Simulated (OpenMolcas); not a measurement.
# Excited-state calculation of CH4 (part 1 of 3)

System: CH4.
Method: CASPT2/ANO-XS-VDZ, DKH2 (OpenMolcas 26.06).

A bond length was changed on purpose from its optimised value.

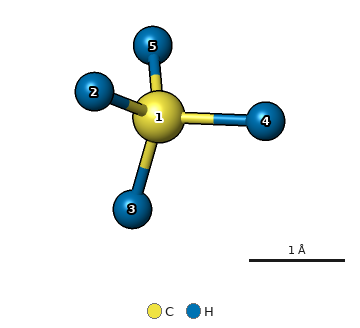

**Figure 1.** The input geometry (ball-and-stick view, seen at a tilt; atoms are numbered from 1 in the order of the input).

**Input file**
```
&GATEWAY
 Coord
 5
 angstrom
 C       -0.011965       0.089912       0.060304
 H        0.147035      -0.153288       1.110504
 H       -1.018665       0.485112      -0.072596
 H        0.119700      -0.899500      -0.603300
 H        0.716135       0.837312      -0.253596
 Basis=ANO-XS-VDZ
 Group=NoSym
 RICD

&SEWARD
 Relativistic=R02E00

&RASSCF
 FileOrb=$CurrDir/step2.RasOrb
 Spin=1
 Nactel=8 0 0
 Inactive=1
 Ras2=8
 CIRoot=4 4 1
 OrbListing=Nothing
 OrbAppear=Compact

&CASPT2
 Multistate=all
 NoMultistate
 Shift=0.3
```

Launch command:
```bash
export MOLCAS_MEM=1860
pymolcas step10.input > step10.log
```

**The program's output**
```
--- Start Module: gateway ---

                                              &GATEWAY

                       available to each process: 1.9 GB of memory, 1 thread

++    Symmetry information:
      ---------------------

                    Character Table for C1

                             E
                    a        1  x, y, xy, Rz, z, xz, Ry, yz, Rx, I
--

++    Basis set information:
      ----------------------

      Basis set label: C.ANO-XS...3S2P.

      Electronic valence basis set:
      ------------------
      Associated Effective Charge   6.000000 au
      Associated Actual Charge      6.000000 au
      Nuclear Model: Finite nucleus - Gaussian distribution
        Gaussian exponent, Xi/bohr**(-2):  6.80775E+08

      Shell  nPrim  nBasis  Cartesian Spherical Contaminant
         s       8       3        X
         p       4       2        X

      Basis set label: H.ANO-XS...2S.

      Electronic valence basis set:
      ------------------
      Associated Effective Charge   1.000000 au
      Associated Actual Charge      1.000000 au
      Nuclear Model: Finite nucleus - Gaussian distribution
        Gaussian exponent, Xi/bohr**(-2):  2.12482E+09

      Shell  nPrim  nBasis  Cartesian Spherical Contaminant
         s       4       2        X
--

++    Molecular structure info:
      -------------------------

                    ************************************************
                    **** Cartesian Coordinates / bohr, angstrom ****
                    ************************************************

     Center  Label                x              y              z                     x              y              z
        1      C1              -0.022611       0.169909       0.113958             -0.011965       0.089912       0.060304
        2      H2               0.277856      -0.289672       2.098548              0.147035      -0.153288       1.110504
        3      H3              -1.924998       0.916729      -0.137187             -1.018665       0.485112      -0.072596
        4      H4               0.226200      -1.699809      -1.140072              0.119700      -0.899500      -0.603300
        5      H5               1.353299       1.582290      -0.479227              0.716135       0.837312      -0.253596

                    ***************************************
                    *    InterNuclear Distances / bohr    *
                    ***************************************

               1 C1            2 H2            3 H3            4 H4            5 H5
    1 C1       0.000000
    2 H2       2.059149        0.000000
    3 H3       2.059100        3.362511        0.000000
    4 H4       2.265026        3.532678        3.532662        0.000000
    5 H5       2.059082        3.362402        3.362617        3.532597        0.000000

                    *******************************************
                    *    InterNuclear Distances / angstrom    *
                    *******************************************

               1 C1            2 H2            3 H3            4 H4            5 H5
    1 C1       0.000000
    2 H2       1.089655        0.000000
    3 H3       1.089629        1.779364        0.000000
    4 H4       1.198600        1.869413        1.869404        0.000000
    5 H5       1.089619        1.779307        1.779420        1.869370        0.000000

                    **************************************
                    *    Valence Bond Angles / degree    *
                    **************************************
                          Atom centers                 Phi
                      2 H2       1 C1       3 H3       109.47
                      2 H2       1 C1       4 H4       109.47
                      2 H2       1 C1       5 H5       109.47
                      3 H3       1 C1       4 H4       109.47
                      3 H3       1 C1       5 H5       109.48
                      4 H4       1 C1       5 H5       109.47
--

            Nuclear Potential Energy             13.13202994 au

--- Stop Module: gateway /rc=_RC_ALL_IS_WELL_ ---

--- Start Module: seward ---

                                              &SEWARD

                       available to each process: 1.9 GB of memory, 1 thread

               SEWARD will generate:
                  Multipole Moment integrals up to order  2
                  Kinetic Energy integrals
                  Nuclear Attraction integrals (finite nuclei - Gaussian type)
                  One-Electron Hamiltonian integrals
                  Velocity integrals
                  Relativistic Douglas-Kroll-Hess integrals:
                    - Parametrization         : EXP
                    - DKH order of Hamiltonian: 2
                    - DKH order of Properties : 0
                         - multipole moment operators
                         - electric potential operators
                         - contact operators
                  Orbital angular momentum around ( -0.0212   0.1592   0.1068 )
                  Velocity quadrupole around ( -0.0212   0.1592   0.1068 )
                  RI decomposed two-electron repulsion integrals stored Cholesky style
                   - acCD auxiliary basis
                   - CD Threshold:   1.00E-04

                   Integrals are discarded if absolute value <: 1.00E-14
                   Integral cutoff threshold is set to       <: 1.00E-16

            Nuclear Potential Energy             13.13202994 au

      Basis set specifications :
      Symmetry species         a
      Basis functions           17

--- Stop Module: seward /rc=_RC_ALL_IS_WELL_ ---

--- Start Module: rasscf ---

                                              &RASSCF

                       available to each process: 1.9 GB of memory, 1 thread

      Header of the ONEINT file:
      --------------------------

      OrdInt status: non-squared

      Cartesian coordinates in angstrom:
      -----------------------------------------------------
      No.  Label        X            Y            Z
      -----------------------------------------------------
       1   C1        -0.01196500   0.08991200   0.06030400
       2   H2         0.14703500  -0.15328800   1.11050400
       3   H3        -1.01866500   0.48511200  -0.07259600
       4   H4         0.11970000  -0.89950000  -0.60330000
       5   H5         0.71613500   0.83731200  -0.25359600
      -----------------------------------------------------
      Nuclear repulsion energy =   13.13202994

++    Wave function specifications:
      -----------------------------

      Number of closed shell electrons           2
      Number of electrons in active shells       8
      Max number of holes in RAS1 space          0
      Max nr of electrons in RAS3 space          0
      Number of inactive orbitals                1
      Number of active orbitals                  8
      Number of secondary orbitals               8
      Spin quantum number                      0.0
      State symmetry                             1
--

++    Orbital specifications:
      -----------------------

      Symmetry species                           1
                                                 a
      Frozen orbitals                            0
      Inactive orbitals                          1
      Active orbitals                            8
      RAS1 orbitals                              0
      RAS2 orbitals                              8
      RAS3 orbitals                              0
      Secondary orbitals                         8
      Deleted orbitals                           0
      Number of basis functions                 17
--

++    CI expansion specifications:
      ----------------------------

      Number of CSFs                          1764
      Number of spin combinations             2485
      Number of determinants                  4900
      Number of root(s) required                 4
      Root chosen for geometry opt.              4
      CI roots used                              1     2     3     4
      weights                                0.250 0.250 0.250 0.250
      highest root included in the CI            4
      max. size of the explicit Hamiltonian    200
--

++    Optimization specifications:
      ----------------------------

      RASSCF algorithm: LK RI/DF
      Maximum number of macro iterations       200
      Maximum number of SX iterations          100
      Threshold for RASSCF energy            1.000E-08
      Threshold for max MO rotation          1.000E-01
      Threshold for max BLB element          1.000E-04
      Level shift parameter                  5.000E-01
      Make Quasi-Newton update
--

      The MO-coefficients are taken from the file:
      step2.RasOrb
      Title: RASSCF average (pseudo-natural) orbitals

      Total molecular charge    0.00

      ************************************************************************************************************************
      *                                            Wave function control section                                             *
      ************************************************************************************************************************

                                         RASSCF iterations: Energy and convergence statistics
                                         ----------------------------------------------------

          iter iter root      energy       change     param      element    value   shift minimum  type update hh:mm:ss
 Nr of preliminary CI iterations:   4
        1   1    7    0   -39.88848486    0.00E+00  -1.68E-02    4  12 1 -2.07E-02*  0.00   0.00    SX    NO    0:00:00
        2   3    7    0   -39.89034096   -1.86E-03* -9.91E-03    6  12 1 -4.62E-03*  0.00   0.00    SX    NO    0:00:00
        3   3    7    0   -39.89053561   -1.95E-04*  6.78E-03    6  12 1 -3.10E-03*  0.00   0.00    SX    NO    0:00:00
        4   5    8    0   -39.89062600   -9.04E-05*  4.89E-03    6  14 1 -2.64E-03*  0.00   0.00    SX    NO    0:00:00
        5   5    8    0   -39.89068219   -5.62E-05*  7.11E-03    6  14 1 -2.28E-03*  0.00   2.50    LS   YES    0:00:00
        6   6    8    0   -39.89074325   -6.11E-05*  1.02E-02    6  14 1 -1.76E-03*  0.00   2.50    LS   YES    0:00:00
        7   6    7    0   -39.89078821   -4.50E-05*  4.99E-03    6  14 1 -9.76E-04*  0.00   1.40    QN   YES    0:00:00
        8   5    8    0   -39.89079978   -1.16E-05* -2.97E-03    6  12 1  3.47E-04*  0.00   1.45    QN   YES    0:00:00
        9   5    7    0   -39.89080286   -3.08E-06* -1.26E-03    6  12 1  1.41E-04*  0.00   1.29    QN   YES    0:00:00
       10   4    7    0   -39.89080334   -4.86E-07*  6.43E-04    6  14 1  5.91E-05   0.00   1.34    QN   YES    0:00:00
       11   4    6    0   -39.89080345   -1.06E-07* -4.25E-04    6  14 1  3.66E-05   0.00   1.46    QN   YES    0:00:00
       12   4    6    0   -39.89080348   -3.27E-08* -1.47E-04    6  12 1 -1.74E-05   0.00   1.34    QN   YES    0:00:00
       13   3    5    0   -39.89080349   -6.09E-09   9.79E-05    2  13 1  4.25E-06   0.00   1.26    QN   YES    0:00:00
      Convergence after 13 iterations
       14   1    5    0   -39.89080349   -5.34E-10   9.79E-05    6  12 1  2.41E-06   0.00   1.26    QN   YES    0:00:00

      ************************************************************************************************************************
                                                      Wave function printout:
                       occupation of active orbitals, and spin coupling of open shells (u,d: Spin up or down)
      ************************************************************************************************************************

      Note: transformation to natural orbitals
      has been made, which may change the order of the CSFs.

      printout of CI-coefficients larger than  0.05 for root  1
      energy=     -40.248635
      conf/sym  11111111     Coeff  Weight
             1  22220000  -0.97814 0.95675
            20  22200200   0.06942 0.00482
            45  2u2d0u0d  -0.05110 0.00261
            63  22020020   0.08012 0.00642

      printout of CI-coefficients larger than  0.05 for root  2
      energy=     -39.779812
      conf/sym  11111111     Coeff  Weight
             6  22u2d000   0.94611 0.89513
            10  2u22d000   0.24732 0.06117
            58  22022000   0.06268 0.00393
           155  22u0d200   0.06841 0.00468

      printout of CI-coefficients larger than  0.05 for root  3
      energy=     -39.768871
      conf/sym  11111111     Coeff  Weight
             6  22u2d000   0.24656 0.06079
            10  2u22d000  -0.94519 0.89339
            71  2ud2u0d0   0.05236 0.00274
           175  2u20d200  -0.06743 0.00455
           400  2u02d020  -0.08160 0.00666

      printout of CI-coefficients larger than  0.05 for root  4
      energy=     -39.765897
      conf/sym  11111111     Coeff  Weight
             2  222ud000  -0.97724 0.95501
            28  22ud2000   0.05352 0.00286
           220  220ud020   0.08102 0.00656

      Natural orbitals and occupation numbers for root  1
      sym 1:   1.980867   1.995637   1.970539   1.976384   0.003880   0.022257   0.028974   0.021462

      Natural orbitals and occupation numbers for root  2
      sym 1:   1.992068   1.979768   0.929376   1.974237   1.067469   0.024211   0.013122   0.019748

      Natural orbitals and occupation numbers for root  3
      sym 1:   1.989614   1.001812   1.971824   1.970242   0.998622   0.025019   0.028464   0.014404

      Natural orbitals and occupation numbers for root  4
      sym 1:   1.994607   1.977724   1.969901   0.998825   0.997333   0.015034   0.028102   0.018474

      ************************************************************************************************************************
      *                                                    Final results                                                     *
      ************************************************************************************************************************

++    Final optimization conditions:
      ------------------------------

      Average CI energy                             -39.89080349
      RASSCF energy for state  4                    -39.76589668
      Super-CI energy                                -0.00000000
      RASSCF energy change                            0.00000000
      Max change in MO coefficients               9.790E-05
      Max non-diagonal density matrix element     9.789E-05
      Maximum BLB matrix element                  2.414E-06
      (orbital pair   6,  12 in symmetry   1)
      Norm of electronic gradient            7.756E-02
--

      Final state energy(ies):
      ------------------------

::    RASSCF root number  1 Total energy:    -40.24863467
::    RASSCF root number  2 Total energy:    -39.77981208
::    RASSCF root number  3 Total energy:    -39.76887052
::    RASSCF root number  4 Total energy:    -39.76589668
      Von Neumann Entropy (Root   1) =  0.30331

      Mulliken population analysis for root number:  1
      -----------------------------------------------

++    Molecular charges:
      ------------------

      Mulliken charges per centre
      ---------------------------

                C1      H2      H3      H4      H5
      Total    6.5437  0.8703  0.8301  0.8856  0.8703

      N-E     -0.5437  0.1297  0.1699  0.1144  0.1297

      Total electronic charge=   10.000000

      Total            charge=   -0.000000
--

      Expectation values of various properties for root number:  1
      -----------------------------------------------------------

++    Molecular properties:
      ---------------------

      Charge (e):
                      =   -0.0000
      Dipole Moment (debye):
      Origin of the operator (angstrom)=   -0.0112    0.0843    0.0565
                   X= -1.2709E-01               Y=  1.2085E-01               Z=  3.4758E-02           Total=  1.7878E-01
      Quadrupole Moment (debye*angstrom):
      Origin of the operator (angstrom)=   -0.0112    0.0843    0.0565
                  XX= -8.1885E+00              XY= -4.9764E-02              XZ=  2.4500E-02              YY= -8.3315E+00
                  YZ= -1.8644E-02              ZZ= -8.3376E+00
      In traceless form (debye*angstrom)
                  XX=  1.4605E-01              XY= -7.4646E-02              XZ=  3.6750E-02              YY= -6.8418E-02
                  YZ= -2.7965E-02              ZZ= -7.7633E-02
--

      LoProp population analysis for root number:  1
      -----------------------------------------------

++    LoProp analysis:
      ----------------

++    Static properties:
      ------------------

      LoProp Charges per center

                   C1       H2       H3       H4       H5
      Nuclear      6.0000   1.0000   1.0000   1.0000   1.0000
      Electronic  -6.5057  -0.8747  -0.8465  -0.8984  -0.8747

      Total       -0.5057   0.1253   0.1535   0.1016   0.1253
--

      Natural Bond Order analysis for root number:  1

++    Natural Bond Order analysis
      ---------------------------
      Based on LoProp computed density
      -------------------------------------------------------------------------------------
      Atom A       Atom B       Bond Order
      -------------------------------------------------------------------------------------
      NBO located      1.005 non-bonded electrons on atom C1
      The remaining    5.313 electrons are to be considered as diffuse
--

--

      Von Neumann Entropy (Root   2) =  1.22640

      Mulliken population analysis for root number:  2
      -----------------------------------------------

++    Molecular charges:
      ------------------

      Mulliken charges per centre
      ---------------------------

                C1      H2      H3      H4      H5
      Total    6.0566  0.9908  1.0365  0.9254  0.9907

      N-E     -0.0566  0.0092 -0.0365  0.0746  0.0093

      Total electronic charge=   10.000000
```

Run time: the OpenMolcas run behind this (5 atoms in its input) took 3.6 s of wall time on one thread of Intel Xeon 6975P-C (Granite Rapids). The host was shared with other jobs, which can slow a run.
